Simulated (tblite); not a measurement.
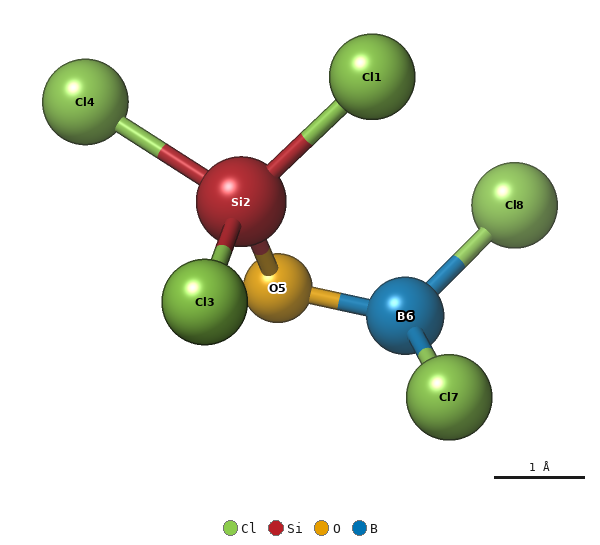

The input geometry (ball-and-stick view, seen at a tilt; atoms are numbered from 1 in the order of the input).

BSiCl₅O: geometry relaxation

The run: geometry relaxation of BSiCl₅O. Method and program: GFN2-xTB geometry optimisation, gas phase (tblite 0.8.0).

Input file:
```
{"job": {"kind": "relax", "xc": "GFN2-xTB", "basis": "xTB"}, "charge": 0, "multiplicity": 1}
Cl     0.486419    -0.215128     1.973020
Si     0.992736    -0.047502    -0.043050
Cl     1.514550     1.950321    -0.391148
Cl     2.710106    -1.287833    -0.344332
O     -0.213281    -0.601757    -1.096317
B     -1.502008    -0.194514    -0.538410
Cl    -1.722367     1.639115    -0.331324
Cl    -2.271613    -1.240623     0.771764
```

The first line tells a small driver script what to run in tblite; the rest is the geometry in Å.

Hardware: 1 CPU thread, shared host.

Command:
```bash
OMP_NUM_THREADS=1 python <driver script> task.json out
```

What the program printed:
```
step      E/eV     max force
  0    -816.37471    3.231
  1    -816.76252    2.311
  2    -817.17315    4.166
  3    -817.34941    0.971
  4    -817.40243    0.702
  5    -817.48689    0.849
  6    -817.55487    1.090
  7    -817.67207    0.943
  8    -817.71116    0.828
  9    -817.75932    0.766
 10    -817.79284    0.581
 11    -817.83334    0.708
 12    -817.87493    0.723
 13    -817.92985    0.770
 14    -817.98768    0.889
 15    -818.03004    0.537
 16    -818.05762    0.465
 17    -818.07751    0.638
 18    -818.08996    0.399
 19    -818.10433    0.342
 20    -818.11054    0.188
 21    -818.11404    0.162
 22    -818.11773    0.276
 23    -818.12287    0.351
 24    -818.12939    0.338
 25    -818.13562    0.210
 26    -818.13864    0.100
 27    -818.13988    0.098
 28    -818.14113    0.118
 29    -818.14266    0.155
 30    -818.14405    0.132
 31    -818.14502    0.094
 32    -818.14557    0.061
 33    -818.14593    0.075
 34    -818.14623    0.077
 35    -818.14649    0.047
 36    -818.14668    0.036
 37    -818.14683    0.042
 38    -818.14700    0.049
 39    -818.14720    0.053
 40    -818.14741    0.042
 41    -818.14755    0.029
 42    -818.14762    0.030
 43    -818.14767    0.028
 44    -818.14772    0.025
 45    -818.14778    0.024
 46    -818.14782    0.019
 47    -818.14785    0.023
 48    -818.14789    0.026
 49    -818.14797    0.045
 50    -818.14813    0.069
 51    -818.14839    0.084
 52    -818.14869    0.071
 53    -818.14896    0.051
 54    -818.14920    0.056
 55    -818.14945    0.055
 56    -818.14983    0.066
 57    -818.15037    0.088
 58    -818.15094    0.088
 59    -818.15132    0.058
 60    -818.15147    0.025
 61    -818.15150    0.016
 62    -818.15152    0.013
 63    -818.15154    0.013
 64    -818.15159    0.023
 65    -818.15164    0.028
 66    -818.15170    0.023
 67    -818.15172    0.010
 68    -818.15172    0.002
```

Trajectory as extended XYZ (Å, eV, eV/Å), 26 of the 35 frames kept, from step=0 to step=68:
```
8
Properties=species:S:1:pos:R:3:forces:R:3 step=0 energy=-816.37471
Cl    0.4864   -0.2151    1.9730    0.3210   0.0820  -1.0840
Si    0.9927   -0.0475   -0.0431    1.5220  -0.3110  -0.1280
Cl    1.5146    1.9503   -0.3911   -0.2910  -1.3020   0.0850
Cl    2.7101   -1.2878   -0.3443   -1.5250   0.9350   0.0650
O    -0.2133   -0.6018   -1.0963   -1.6680   1.3960   2.3900
B    -1.5020   -0.1945   -0.5384    1.5340   0.1270   1.0140
Cl   -1.7224    1.6391   -0.3313   -0.3200  -1.8320  -0.5290
Cl   -2.2716   -1.2406    0.7718    0.4270   0.9050  -1.8130
8
Properties=species:S:1:pos:R:3:forces:R:3 step=2 energy=-817.17315
Cl    0.5108   -0.2102    1.8980    0.2130  -0.0290  -0.1120
Si    1.0922   -0.0658   -0.0477   -0.9060   0.5620   0.2950
Cl    1.4957    1.8604   -0.3878    0.0650  -0.0280  -0.2190
Cl    2.6051   -1.2265   -0.3439    0.6060  -0.7920  -0.5010
O    -0.2914   -0.5156   -0.9390    4.0490  -0.8160  -0.5420
B    -1.4195   -0.1774   -0.4598   -2.5500   1.0630   1.4270
Cl   -1.7503    1.5214   -0.3687   -0.7700   0.5760  -0.2700
Cl   -2.2481   -1.1842    0.6491   -0.7060  -0.5360  -0.0780
8
Properties=species:S:1:pos:R:3:forces:R:3 step=6 energy=-817.55487
Cl    0.5434   -0.2112    1.8852    0.0960  -0.0230   0.7740
Si    1.1173   -0.0438   -0.0141    0.8260  -0.0060   0.3230
Cl    1.5052    1.8449   -0.4152    0.2680   0.6010  -0.2220
Cl    2.6039   -1.2682   -0.3963    0.2420  -0.3350  -0.2860
O    -0.1878   -0.4995   -0.8458   -1.0900   0.0170  -0.0180
B    -1.4227   -0.1242   -0.3664    0.3540  -0.2590  -0.2420
Cl   -1.8494    1.5248   -0.4232   -0.3570   0.2830  -0.2090
Cl   -2.3153   -1.2207    0.5760   -0.3400  -0.2790  -0.1190
8
Properties=species:S:1:pos:R:3:forces:R:3 step=8 energy=-817.71116
Cl    0.5866   -0.2130    1.9257    0.3160   0.0440   0.6410
Si    1.2070   -0.0284    0.0363    0.1100  -0.1100  -0.0930
Cl    1.5336    1.8649   -0.4573    0.2580   0.2150  -0.0480
Cl    2.6075   -1.3244   -0.4673    0.0240  -0.0430  -0.1160
O    -0.1767   -0.4691   -0.7351   -0.2120   0.2850   0.2010
B    -1.3924   -0.0939   -0.2940   -0.6420  -0.2840  -0.4400
Cl   -1.9710    1.5338   -0.4930    0.0880  -0.2590   0.0060
Cl   -2.4001   -1.2679    0.4848    0.0580   0.1530  -0.1510
8
Properties=species:S:1:pos:R:3:forces:R:3 step=10 energy=-817.79284
Cl    0.6343   -0.2098    1.9952    0.5530   0.1100  -0.1430
Si    1.2507   -0.0277    0.0550   -0.5170   0.1250   0.1030
Cl    1.5687    1.8912   -0.4792    0.1630  -0.3880   0.1540
Cl    2.6134   -1.3543   -0.5088   -0.1900   0.1710   0.0090
O    -0.1876   -0.4347   -0.6725    0.4020   0.2070   0.2720
B    -1.4291   -0.1032   -0.3022   -0.3880   0.0070  -0.3250
Cl   -2.0191    1.5219   -0.5234    0.0480  -0.2150  -0.0080
Cl   -2.4368   -1.2812    0.4362   -0.0700  -0.0170  -0.0620
8
Properties=species:S:1:pos:R:3:forces:R:3 step=14 energy=-817.98768
Cl    0.9456   -0.1680    2.1305    0.4070   0.0640   0.0560
Si    1.3012    0.0055    0.1610   -0.0300  -0.1390  -0.0050
Cl    1.7184    1.8402   -0.5016    0.2040   0.0640   0.1090
Cl    2.5350   -1.3715   -0.6263   -0.3020   0.2540   0.1990
O    -0.2011   -0.2807   -0.3882   -0.7740  -0.3160  -0.3010
B    -1.5278   -0.1113   -0.3492    0.5470  -0.0650   0.2930
Cl   -2.1942    1.4328   -0.6530   -0.1310   0.3690  -0.2400
Cl   -2.5824   -1.3451    0.2270    0.0790  -0.2310  -0.1100
8
Properties=species:S:1:pos:R:3:forces:R:3 step=16 energy=-818.05762
Cl    1.1452   -0.1387    2.1862    0.1810   0.0170   0.2020
Si    1.2990    0.0158    0.2122   -0.1680  -0.0890  -0.2230
Cl    1.8087    1.8001   -0.4951    0.0970   0.2940   0.0440
Cl    2.4620   -1.3490   -0.6630   -0.1440  -0.0820   0.0840
O    -0.2438   -0.2254   -0.2665   -0.0490  -0.3090  -0.1320
B    -1.5516   -0.1156   -0.3574   -0.2740   0.0830   0.3660
Cl   -2.2815    1.4058   -0.7322    0.0420   0.1500  -0.1910
Cl   -2.6434   -1.3910    0.1160    0.3150  -0.0630  -0.1500
8
Properties=species:S:1:pos:R:3:forces:R:3 step=20 energy=-818.11054
Cl    1.2446   -0.1219    2.2078    0.0210   0.0420  -0.0900
Si    1.2652    0.0218    0.2112    0.0430   0.1200  -0.0320
Cl    1.8469    1.8135   -0.4727   -0.1150   0.0210   0.1030
Cl    2.4112   -1.3515   -0.6575   -0.0840  -0.1670  -0.0160
O    -0.2735   -0.2550   -0.2526    0.0200   0.0600   0.0840
B    -1.5857   -0.1015   -0.3212   -0.0070   0.0800  -0.0480
Cl   -2.2944    1.4195   -0.7819    0.1230  -0.0960   0.0150
Cl   -2.6198   -1.4228    0.0671   -0.0010  -0.0610  -0.0170
8
Properties=species:S:1:pos:R:3:forces:R:3 step=22 energy=-818.11773
Cl    1.2685   -0.1155    2.2055    0.0270   0.0360  -0.0140
Si    1.2705    0.0320    0.2126   -0.0390  -0.1230  -0.0690
Cl    1.8467    1.8161   -0.4638   -0.0600   0.1430   0.0300
Cl    2.3928   -1.3670   -0.6632   -0.1320  -0.0620   0.0230
O    -0.2762   -0.2486   -0.2296   -0.0950   0.1180   0.0840
B    -1.5926   -0.0919   -0.3127    0.2310  -0.1410  -0.0510
Cl   -2.2955    1.4093   -0.7949    0.0580   0.0510  -0.0020
Cl   -2.6198   -1.4324    0.0464    0.0090  -0.0220  -0.0010
8
Properties=species:S:1:pos:R:3:forces:R:3 step=24 energy=-818.12939
Cl    1.3532   -0.0941    2.2096    0.0010   0.0140   0.0240
Si    1.2730    0.0434    0.2187   -0.0070  -0.2230   0.0030
Cl    1.8571    1.8261   -0.4414   -0.0410   0.1650  -0.0480
Cl    2.3327   -1.3973   -0.6774   -0.1470   0.0260   0.0230
O    -0.2911   -0.2179   -0.1600   -0.0600   0.0680   0.0520
B    -1.6020   -0.0881   -0.3065    0.1900  -0.2770  -0.0380
Cl   -2.3031    1.3884   -0.8320   -0.0180   0.1750  -0.0260
Cl   -2.6253   -1.4582   -0.0107    0.0820   0.0530   0.0100
8
Properties=species:S:1:pos:R:3:forces:R:3 step=28 energy=-818.14113
Cl    1.4200   -0.0731    2.2111    0.0050  -0.0150   0.0660
Si    1.2788    0.0426    0.2240    0.0030   0.0770   0.0620
Cl    1.8451    1.8506   -0.4213   -0.0620  -0.0690  -0.0380
Cl    2.2578   -1.4322   -0.6886   -0.0410   0.0010  -0.0490
O    -0.2998   -0.1882   -0.0961    0.0320  -0.0570  -0.0080
B    -1.5975   -0.1063   -0.3136    0.0030   0.1100  -0.0440
Cl   -2.2971    1.3852   -0.8620    0.0200  -0.0260   0.0060
Cl   -2.6127   -1.4765   -0.0534    0.0410  -0.0190   0.0040
8
Properties=species:S:1:pos:R:3:forces:R:3 step=30 energy=-818.14405
Cl    1.4293   -0.0717    2.2197    0.0100  -0.0110   0.0490
Si    1.2816    0.0462    0.2338   -0.0570   0.0070   0.0230
Cl    1.8309    1.8509   -0.4245   -0.0260  -0.0240  -0.0370
Cl    2.2338   -1.4369   -0.6953   -0.0020   0.0110  -0.0290
O    -0.2968   -0.1927   -0.0871   -0.0150   0.0130  -0.0170
B    -1.5922   -0.1052   -0.3210    0.0410   0.1250   0.0080
Cl   -2.2937    1.3909   -0.8673    0.0620  -0.0990   0.0210
Cl   -2.5984   -1.4794   -0.0581   -0.0120  -0.0220  -0.0170
8
Properties=species:S:1:pos:R:3:forces:R:3 step=32 energy=-818.14557
Cl    1.4449   -0.0697    2.2279    0.0000  -0.0100   0.0160
Si    1.2802    0.0487    0.2428   -0.0310  -0.0530   0.0080
Cl    1.8252    1.8478   -0.4273   -0.0080   0.0190  -0.0380
Cl    2.2154   -1.4380   -0.7019    0.0080   0.0230  -0.0050
O    -0.2977   -0.1910   -0.0760   -0.0110   0.0440   0.0000
B    -1.5894   -0.0987   -0.3237    0.0060  -0.0170   0.0500
Cl   -2.2915    1.3865   -0.8734    0.0380  -0.0220  -0.0060
Cl   -2.5926   -1.4834   -0.0681   -0.0020   0.0160  -0.0260
8
Properties=species:S:1:pos:R:3:forces:R:3 step=36 energy=-818.14668
Cl    1.4700   -0.0673    2.2362   -0.0040  -0.0140  -0.0060
Si    1.2804    0.0468    0.2532    0.0010   0.0320  -0.0110
Cl    1.8218    1.8451   -0.4332   -0.0120  -0.0250  -0.0080
Cl    2.1944   -1.4389   -0.7117    0.0210   0.0030   0.0010
O    -0.3015   -0.1757   -0.0499   -0.0050  -0.0090   0.0350
B    -1.5891   -0.0984   -0.3160   -0.0220   0.0040  -0.0060
Cl   -2.2902    1.3775   -0.8870    0.0160   0.0290  -0.0090
Cl   -2.5913   -1.4871   -0.0916    0.0060  -0.0200   0.0040
8
Properties=species:S:1:pos:R:3:forces:R:3 step=38 energy=-818.14700
Cl    1.4727   -0.0691    2.2379    0.0010  -0.0100  -0.0080
Si    1.2806    0.0478    0.2553   -0.0140  -0.0020  -0.0080
Cl    1.8181    1.8424   -0.4374    0.0020   0.0090  -0.0120
Cl    2.1919   -1.4376   -0.7139    0.0170   0.0050   0.0070
O    -0.3027   -0.1736   -0.0420   -0.0290  -0.0120   0.0330
B    -1.5901   -0.0986   -0.3127    0.0170   0.0380  -0.0260
Cl   -2.2873    1.3791   -0.8907    0.0180   0.0030   0.0050
Cl   -2.5887   -1.4884   -0.0962   -0.0130  -0.0310   0.0090
8
Properties=species:S:1:pos:R:3:forces:R:3 step=40 energy=-818.14741
Cl    1.4778   -0.0720    2.2391    0.0060  -0.0040  -0.0130
Si    1.2788    0.0491    0.2572   -0.0120  -0.0350   0.0050
Cl    1.8141    1.8393   -0.4435    0.0080   0.0380  -0.0140
Cl    2.1903   -1.4351   -0.7159    0.0030   0.0090   0.0130
O    -0.3067   -0.1710   -0.0283   -0.0270  -0.0170   0.0200
B    -1.5918   -0.0970   -0.3110    0.0310   0.0170  -0.0190
Cl   -2.2814    1.3814   -0.8954    0.0040  -0.0120   0.0080
Cl   -2.5866   -1.4926   -0.1020   -0.0130   0.0030   0.0010
8
Properties=species:S:1:pos:R:3:forces:R:3 step=44 energy=-818.14772
Cl    1.4922   -0.0721    2.2388    0.0060  -0.0010   0.0040
Si    1.2767    0.0489    0.2601    0.0020   0.0250  -0.0060
Cl    1.8121    1.8408   -0.4466   -0.0120  -0.0120   0.0030
Cl    2.1820   -1.4350   -0.7174    0.0050  -0.0030   0.0000
O    -0.3121   -0.1685   -0.0082    0.0120  -0.0160   0.0020
B    -1.5918   -0.0963   -0.3121   -0.0080  -0.0090   0.0050
Cl   -2.2778    1.3798   -0.9019    0.0010  -0.0020  -0.0020
Cl   -2.5866   -1.4955   -0.1125   -0.0060   0.0180  -0.0070
8
Properties=species:S:1:pos:R:3:forces:R:3 step=46 energy=-818.14782
Cl    1.4973   -0.0726    2.2388    0.0070   0.0020   0.0100
Si    1.2764    0.0502    0.2610    0.0030   0.0110  -0.0040
Cl    1.8101    1.8408   -0.4483   -0.0120  -0.0040   0.0010
Cl    2.1796   -1.4346   -0.7177    0.0050  -0.0020  -0.0020
O    -0.3132   -0.1700   -0.0007    0.0080  -0.0040  -0.0060
B    -1.5914   -0.0965   -0.3111   -0.0040   0.0000   0.0030
Cl   -2.2771    1.3788   -0.9044    0.0120   0.0030   0.0000
Cl   -2.5872   -1.4939   -0.1173   -0.0180  -0.0050  -0.0020
8
Properties=species:S:1:pos:R:3:forces:R:3 step=48 energy=-818.14789
Cl    1.4966   -0.0740    2.2389    0.0080   0.0070   0.0010
Si    1.2763    0.0513    0.2606    0.0060  -0.0200   0.0090
Cl    1.8073    1.8405   -0.4505   -0.0070   0.0140  -0.0030
Cl    2.1823   -1.4333   -0.7171    0.0000   0.0050   0.0020
O    -0.3129   -0.1730    0.0004   -0.0010   0.0000  -0.0100
B    -1.5911   -0.0966   -0.3101    0.0020   0.0000  -0.0010
Cl   -2.2748    1.3793   -0.9041    0.0150   0.0060   0.0010
Cl   -2.5891   -1.4921   -0.1178   -0.0230  -0.0120   0.0010
8
Properties=species:S:1:pos:R:3:forces:R:3 step=52 energy=-818.14869
Cl    1.4960   -0.0808    2.2377    0.0070   0.0420  -0.0400
Si    1.2749    0.0554    0.2573    0.0060  -0.0550   0.0440
Cl    1.7658    1.8511   -0.4664   -0.0070  -0.0050   0.0210
Cl    2.2074   -1.4221   -0.7059    0.0090   0.0120  -0.0160
O    -0.3090   -0.2129   -0.0009   -0.0240  -0.0060  -0.0040
B    -1.5865   -0.1042   -0.3076    0.0010  -0.0100  -0.0020
Cl   -2.2336    1.3901   -0.8965    0.0040   0.0130  -0.0030
Cl   -2.6205   -1.4745   -0.1176    0.0060   0.0090   0.0000
8
Properties=species:S:1:pos:R:3:forces:R:3 step=54 energy=-818.14920
Cl    1.5104   -0.0768    2.2361   -0.0040   0.0410   0.0010
Si    1.2726    0.0542    0.2601   -0.0110   0.0000  -0.0040
Cl    1.7467    1.8560   -0.4677   -0.0160  -0.0430   0.0330
Cl    2.2081   -1.4184   -0.7030    0.0310  -0.0120  -0.0390
O    -0.3103   -0.2285    0.0047   -0.0040  -0.0160   0.0160
B    -1.5854   -0.1092   -0.3083   -0.0070   0.0080   0.0010
Cl   -2.2135    1.3938   -0.8976   -0.0050   0.0060  -0.0050
Cl   -2.6341   -1.4690   -0.1241    0.0160   0.0170  -0.0020
8
Properties=species:S:1:pos:R:3:forces:R:3 step=58 energy=-818.15094
Cl    1.5442   -0.0546    2.2339   -0.0200   0.0070   0.0670
Si    1.2633    0.0442    0.2664   -0.0010  -0.0320  -0.0820
Cl    1.6798    1.8543   -0.4701    0.0010   0.0160  -0.0040
Cl    2.2309   -1.4030   -0.7087   -0.0080   0.0100  -0.0110
O    -0.3162   -0.2839    0.0302    0.0110  -0.0040   0.0230
B    -1.5823   -0.1188   -0.3054    0.0200   0.0200   0.0010
Cl   -2.1514    1.4071   -0.9014    0.0040  -0.0150   0.0050
Cl   -2.6737   -1.4433   -0.1446   -0.0060  -0.0010   0.0000
8
Properties=species:S:1:pos:R:3:forces:R:3 step=60 energy=-818.15147
Cl    1.5320   -0.0521    2.2350   -0.0100   0.0050   0.0070
Si    1.2642    0.0393    0.2614    0.0110  -0.0170  -0.0080
Cl    1.6590    1.8544   -0.4743    0.0160   0.0180  -0.0060
Cl    2.2479   -1.3983   -0.7105   -0.0160   0.0140  -0.0020
O    -0.3128   -0.3010    0.0277    0.0040  -0.0100   0.0070
B    -1.5777   -0.1194   -0.3034    0.0010  -0.0030   0.0000
Cl   -2.1349    1.4112   -0.8952    0.0060   0.0030   0.0000
Cl   -2.6830   -1.4319   -0.1404   -0.0110  -0.0110   0.0020
8
Properties=species:S:1:pos:R:3:forces:R:3 step=62 energy=-818.15152
Cl    1.5294   -0.0525    2.2352   -0.0080   0.0060  -0.0070
Si    1.2651    0.0390    0.2602   -0.0010   0.0070   0.0110
Cl    1.6604    1.8557   -0.4743    0.0120   0.0000   0.0010
Cl    2.2475   -1.3986   -0.7102   -0.0060   0.0030  -0.0100
O    -0.3120   -0.3009    0.0264    0.0000  -0.0080   0.0030
B    -1.5773   -0.1195   -0.3036   -0.0020  -0.0060   0.0030
Cl   -2.1357    1.4112   -0.8945    0.0080   0.0000   0.0010
Cl   -2.6829   -1.4324   -0.1391   -0.0040  -0.0030   0.0000
8
Properties=species:S:1:pos:R:3:forces:R:3 step=66 energy=-818.15170
Cl    1.5245   -0.0467    2.2352   -0.0010  -0.0040   0.0110
Si    1.2646    0.0388    0.2606   -0.0100   0.0180  -0.0100
Cl    1.6670    1.8555   -0.4722   -0.0010  -0.0060   0.0010
Cl    2.2450   -1.3953   -0.7163    0.0010  -0.0060  -0.0040
O    -0.3122   -0.3053    0.0273    0.0010   0.0020   0.0000
B    -1.5776   -0.1220   -0.3026    0.0080  -0.0030   0.0020
Cl   -2.1316    1.4104   -0.8935    0.0030  -0.0040   0.0010
Cl   -2.6850   -1.4333   -0.1383   -0.0010   0.0020   0.0000
8
Properties=species:S:1:pos:R:3:forces:R:3 step=68 energy=-818.15172
Cl    1.5247   -0.0465    2.2357    0.0000  -0.0010   0.0000
Si    1.2640    0.0399    0.2607   -0.0010   0.0010  -0.0010
Cl    1.6637    1.8558   -0.4738   -0.0010   0.0000   0.0010
Cl    2.2449   -1.3940   -0.7172    0.0000   0.0000   0.0000
O    -0.3122   -0.3085    0.0298   -0.0010   0.0010   0.0000
B    -1.5767   -0.1232   -0.3018    0.0020  -0.0010   0.0000
Cl   -2.1266    1.4104   -0.8935    0.0000  -0.0010   0.0000
Cl   -2.6873   -1.4319   -0.1397    0.0000   0.0010   0.0010
```

Summary:

| quantity | value |
| --- | --- |
| outcome | converged |
| total energy | −818.1517 eV |
| wall time | 1.6 s |
| peak memory | 0.18 GiB |

Hardware used: one thread of AMD EPYC 9R45. The machine was shared with other jobs.
